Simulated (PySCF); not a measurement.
C₂H₉B₂FGe (SMILES CC[BH][GeH2][BH]F)

Input file:

```
{"job": {"kind": "uv", "xc": "CAM-B3LYP", "basis": "def2-SVPD", "nstates": 8, "ntriplets": 3}, "charge": 0, "multiplicity": 1}
C     -1.581609    -0.426103     0.798263
C     -1.569386     0.387142    -0.495884
B     -0.211212     0.456266    -1.273423
Ge     1.453167    -0.481774    -0.632866
B      2.340125     0.477839     0.910123
F      1.960408     0.197842     2.136182
H     -2.564718    -0.409553     1.265975
H     -0.861244    -0.023961     1.509127
H     -1.317819    -1.462515     0.594322
H     -2.333872    -0.013998    -1.172387
H     -1.912901     1.405996    -0.280908
H     -0.171746     1.136356    -2.226851
H      2.447445    -0.672330    -1.745330
H      1.185700    -1.904877    -0.231959
H      3.133249     1.341659     0.823704
```

Command:

```sh
OMP_NUM_THREADS=1 python probes_run.py task.json out
```

Geometry: GFN2-xTB.

Level of theory: PySCF 2.14.0, CAM-B3LYP/def2-SVPD, SCF density, gas phase.

**What can the converged electron density and electron localisation function tell about the bonding?**

C–C (1.53 Å): the density is about 1.6 e/Å³ at the midpoint; the ELF peaks at about 0.95 between the atoms: a covalent bond.
C–B (1.57 Å): ρ at the midpoint is about 1.4 e/Å³; the ELF peaks at about 1 between the atoms (a shared electron pair).
Ge–B (2.02 Å): the density is about 0.82 e/Å³ at the midpoint; the ELF peaks at about 0.95 between the atoms (a covalent bond).
C–H (1.09 Å): ρ is about 2 e/Å³ halfway; the ELF climbs to about 1 towards the hydrogen, as it does in any bond to H: a covalent bond by its length.

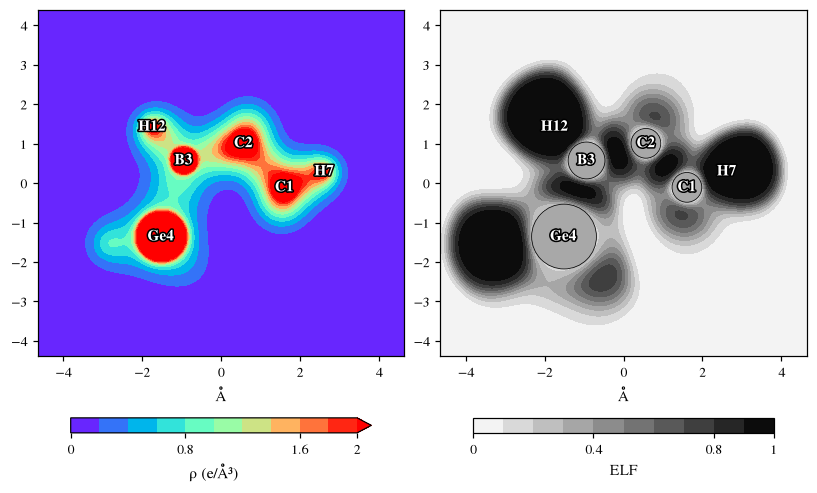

Computed electron density and electron localisation function on the plane of atoms C2, B3 and H12, in this order. Grey discs cover the atomic cores in the ELF map. 

Cost: the TDDFT CAM-B3LYP/def2-SVPD run behind this (15 atoms in its input) took 87 s (wall time) on one thread of Arm Neoverse N1, with a peak memory of 1.1 GiB. The host was shared with other jobs, which can slow a run.
